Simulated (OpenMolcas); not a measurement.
**Run report: YCl₃, single-point calculation (part 1 of 2)**

System: YCl₃.
Method: CASPT2/ANO-R1, sfX2C (OpenMolcas 26.06).

The geometry comes from this level: PBE0-D4/def2-TZVP.

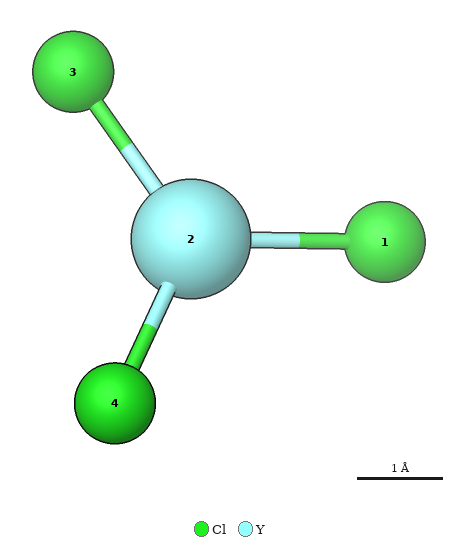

Fig. 1: The structure as given in the input (ball-and-stick view, seen at an oblique angle; atoms are numbered from 1 in the order of the input). Sticks mark near contacts.

Input:
```
* Cl3Y CASPT2
&gateway
coord=mol.xyz
basis=ANO-R1
group=NoSym
ricd
&seward
&rasscf
fileorb=$CurrDir/step2.RasOrb
spin=1
nactel=2 0 0
inactive=44
ras2=2
orblisting=Nothing
&caspt2
imaginary=0.2
```

File mol.xyz:
```
4

Cl    -1.812390    -0.992790     1.286260
Y     -0.000090    -0.000010     0.000190
Cl     2.291710    -0.738640     0.355530
Cl    -0.479250     1.731440    -1.641970
```

Run on 1 thread of Arm Neoverse V1, 24 GiB of memory available, shared host.

Command:
```bash
export MOLCAS_MEM=1860
pymolcas step3.input > step3.log
```

Output:
```
--- Start Module: gateway ---

                                              &GATEWAY

                       available to each process: 1.9 GB of memory, 1 thread

++    Symmetry information:
      ---------------------

                    Character Table for C1

                             E
                    a        1  x, y, xy, Rz, z, xz, Ry, yz, Rx, I
--

++    Basis set information:
      ----------------------

      Basis set label: CL.ANO-R...4S3P1D.

      Electronic valence basis set:
      ------------------
      Associated Effective Charge  17.000000 au
      Associated Actual Charge     17.000000 au
      Nuclear Model: Finite nucleus - Gaussian distribution
        Gaussian exponent, Xi/bohr**(-2):  3.84638E+08

      Shell  nPrim  nBasis  Cartesian Spherical Contaminant
         s      17       4        X
         p      11       3        X
         d       7       1                 X

      Basis set label: Y.ANO-R...5S4P3D1F.

      Electronic valence basis set:
      ------------------
      Associated Effective Charge  39.000000 au
      Associated Actual Charge     39.000000 au
      Nuclear Model: Finite nucleus - Gaussian distribution
        Gaussian exponent, Xi/bohr**(-2):  2.26906E+08

      Shell  nPrim  nBasis  Cartesian Spherical Contaminant
         s      23       5        X
         p      15       4        X
         d      12       3                 X
         f       7       1                 X

      Basis set label: CL.ANO-R...4S3P1D.

      Electronic valence basis set:
      ------------------
      Associated Effective Charge  17.000000 au
      Associated Actual Charge     17.000000 au
      Nuclear Model: Finite nucleus - Gaussian distribution
        Gaussian exponent, Xi/bohr**(-2):  3.84638E+08

      Shell  nPrim  nBasis  Cartesian Spherical Contaminant
         s      17       4        X
         p      11       3        X
         d       7       1                 X
--

++    Molecular structure info:
      -------------------------

                    ************************************************
                    **** Cartesian Coordinates / bohr, angstrom ****
                    ************************************************

     Center  Label                x              y              z                     x              y              z
        1      CL1             -3.424921      -1.876101       2.430679             -1.812390      -0.992790       1.286260
        2      Y2              -0.000170      -0.000019       0.000359             -0.000090      -0.000010       0.000190
        3      CL3              4.330704      -1.395827       0.671854              2.291710      -0.738640       0.355530
        4      CL4             -0.905651       3.271947      -3.102874             -0.479250       1.731440      -1.641970

                    ***************************************
                    *    InterNuclear Distances / bohr    *
                    ***************************************

               1 CL1           2 Y2            3 CL3           4 CL4
    1 CL1      0.000000
    2 Y2       4.599463        0.000000
    3 CL3      7.967048        4.599528        0.000000
    4 CL4      7.966764        4.599534        7.965934        0.000000

                    *******************************************
                    *    InterNuclear Distances / angstrom    *
                    *******************************************

               1 CL1           2 Y2            3 CL3           4 CL4
    1 CL1      0.000000
    2 Y2       2.433931        0.000000
    3 CL3      4.215980        2.433965        0.000000
    4 CL4      4.215830        2.433969        4.215391        0.000000
--

            Nuclear Potential Energy            541.26713779 au

--- Stop Module: gateway /rc=_RC_ALL_IS_WELL_ ---
--- Module gateway spent 5 seconds ---

--- Start Module: seward ---

                                              &SEWARD

                       available to each process: 1.9 GB of memory, 1 thread

               SEWARD will generate:
                  Multipole Moment integrals up to order  2
                  Kinetic Energy integrals
                  Nuclear Attraction integrals (finite nuclei - Gaussian type)
                  One-Electron Hamiltonian integrals
                  Velocity integrals
                  Relativistic X2C integrals
                  Orbital angular momentum around ( -0.0001  -0.0000   0.0001 )
                  Velocity quadrupole around ( -0.0001  -0.0000   0.0001 )
                  Atomic mean-field integrals
                  RI decomposed two-electron repulsion integrals stored Cholesky style
                   - acCD auxiliary basis
                   - CD Threshold:   1.00E-04

                   Integrals are discarded if absolute value <: 1.00E-14
                   Integral cutoff threshold is set to       <: 1.00E-16

            Nuclear Potential Energy            541.26713779 au

      Basis set specifications :
      Symmetry species         a
      Basis functions           93

--- Stop Module: seward /rc=_RC_ALL_IS_WELL_ ---
--- Module seward spent 5 seconds ---

--- Start Module: rasscf ---

                                              &RASSCF

                       available to each process: 1.9 GB of memory, 1 thread

      Header of the ONEINT file:
      --------------------------

      OrdInt status: non-squared

      Cartesian coordinates in angstrom:
      -----------------------------------------------------
      No.  Label        X            Y            Z
      -----------------------------------------------------
       1   CL1       -1.81239000  -0.99279000   1.28626000
       2   Y2        -0.00009000  -0.00001000   0.00019000
       3   CL3        2.29171000  -0.73864000   0.35553000
       4   CL4       -0.47925000   1.73144000  -1.64197000
      -----------------------------------------------------
      Nuclear repulsion energy =  541.26713779

++    Wave function specifications:
      -----------------------------

      Number of closed shell electrons          88
      Number of electrons in active shells       2
      Max number of holes in RAS1 space          0
      Max nr of electrons in RAS3 space          0
      Number of inactive orbitals               44
      Number of active orbitals                  2
      Number of secondary orbitals              47
      Spin quantum number                      0.0
      State symmetry                             1
--

++    Orbital specifications:
      -----------------------

      Symmetry species                           1
                                                 a
      Frozen orbitals                            0
      Inactive orbitals                         44
      Active orbitals                            2
      RAS1 orbitals                              0
      RAS2 orbitals                              2
      RAS3 orbitals                              0
      Secondary orbitals                        47
      Deleted orbitals                           0
      Number of basis functions                 93
--

++    CI expansion specifications:
      ----------------------------

      Number of CSFs                             3
      Number of spin combinations                3
      Number of determinants                     4
      Number of root(s) required                 1
      Root chosen for geometry opt.              1
      CI root used                               1

      highest root included in the CI            1
      max. size of the explicit Hamiltonian      3
--

++    Optimization specifications:
      ----------------------------

      RASSCF algorithm: LK RI/DF
      Maximum number of macro iterations       200
      Maximum number of SX iterations          100
      Threshold for RASSCF energy            1.000E-08
      Threshold for max MO rotation          1.000E-01
      Threshold for max BLB element          1.000E-04
      Level shift parameter                  5.000E-01
      Make Quasi-Newton update
--

      The MO-coefficients are taken from the file:
      step2.RasOrb
      Title: RASSCF average (pseudo-natural) orbitals

      Total molecular charge    0.00

      ************************************************************************************************************************
      *                                            Wave function control section                                             *
      ************************************************************************************************************************

                                         RASSCF iterations: Energy and convergence statistics
                                         ----------------------------------------------------

          iter iter root      energy       change     param      element    value   shift minimum  type update hh:mm:ss
 Nr of preliminary CI iterations:   1
      Total energies have been shifted. Add                -4000.00 au
        1   1    4    1  -766.11432878    0.00E+00  -5.96E-06   32  51 1  1.93E-06   0.04   0.00    SX    NO    0:00:00
        2   1    3    1  -766.11432878   -9.37E-11  -2.60E-06   45  47 1  4.91E-07   0.04   0.00    SX    NO    0:00:00
        3   1    3    1  -766.11432878    9.09E-12   1.78E-06   45  47 1  3.13E-07   0.04   0.00    SX    NO    0:00:00
        4   1    2    1  -766.11432878   -1.64E-11   1.77E-06   45  47 1  1.86E-07   0.04   0.00    SX    NO    0:00:00
      Convergence after  4 iterations
        5   1    2    1  -766.11432878   -4.55E-12   1.77E-06   45  47 1  9.37E-08   0.04   0.00    SX    NO    0:00:00

      ************************************************************************************************************************
                                                      Wave function printout:
                       occupation of active orbitals, and spin coupling of open shells (u,d: Spin up or down)
      ************************************************************************************************************************

      Note: transformation to natural orbitals
      has been made, which may change the order of the CSFs.

      printout of CI-coefficients larger than  0.05 for root  1
      energy=   -4766.114329
      conf/sym  11     Coeff  Weight
             1  20   0.99811 0.99623
             3  02  -0.06144 0.00377

      Natural orbitals and occupation numbers for root  1
      sym 1:   1.992450   0.007550
```

Run time: the OpenMolcas run behind this (4 atoms in its input) took 16 s of wall time on one thread of Arm Neoverse V1. The machine was shared, so the time is rough.
